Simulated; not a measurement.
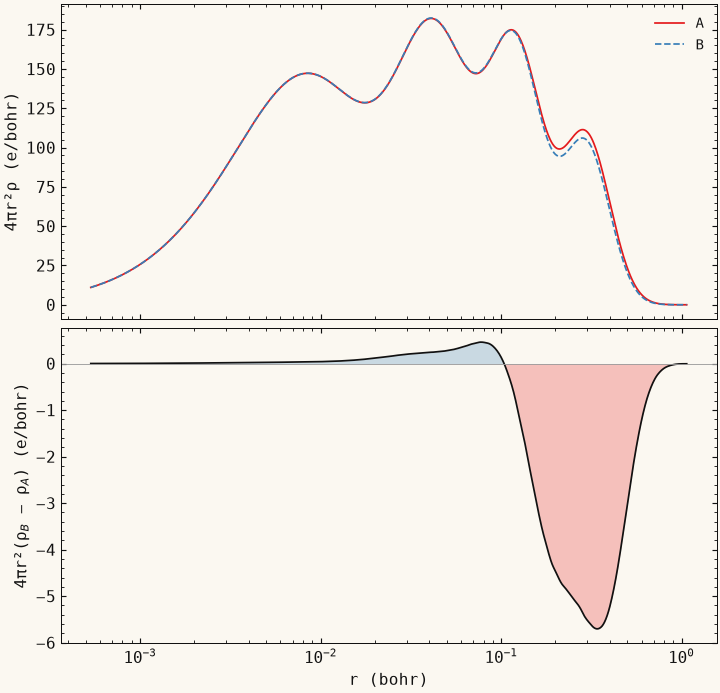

Two charge states of plutonium were computed: Pu³⁹⁺ in [Kr] 4d10 4f9 (open shells shared over both j by 2j + 1); Pu⁴¹⁺ in [Kr] 4d10 4f7 (open shells shared over both j by 2j + 1). Level of theory: Dirac Kohn-Sham, LDA (Slater exchange, Perdew-Wang correlation), spin-unpolarised, spherical densities, finite nucleus. Computed with the in-house radial solver.

The plot shows both radial densities and the radial density of run B less that of run A; on the logarithmic r axis, areas aren't charges.

Which run is A and which is B? Where does the charge move?

Answer. A is Pu³⁹⁺ in [Kr] 4d10 4f9 (open shells shared over both j by 2j + 1); B is Pu⁴¹⁺ in [Kr] 4d10 4f7 (open shells shared over both j by 2j + 1). B holds hardly more charge than A anywhere and 2.0 electrons fewer where it is negative (most at r = 0.34 bohr), a net change of −2. The energy of B less that of A is 3642 eV.

Time and hardware: two timed runs behind this took 0.1 s of wall time each, on one thread (processor not recorded).
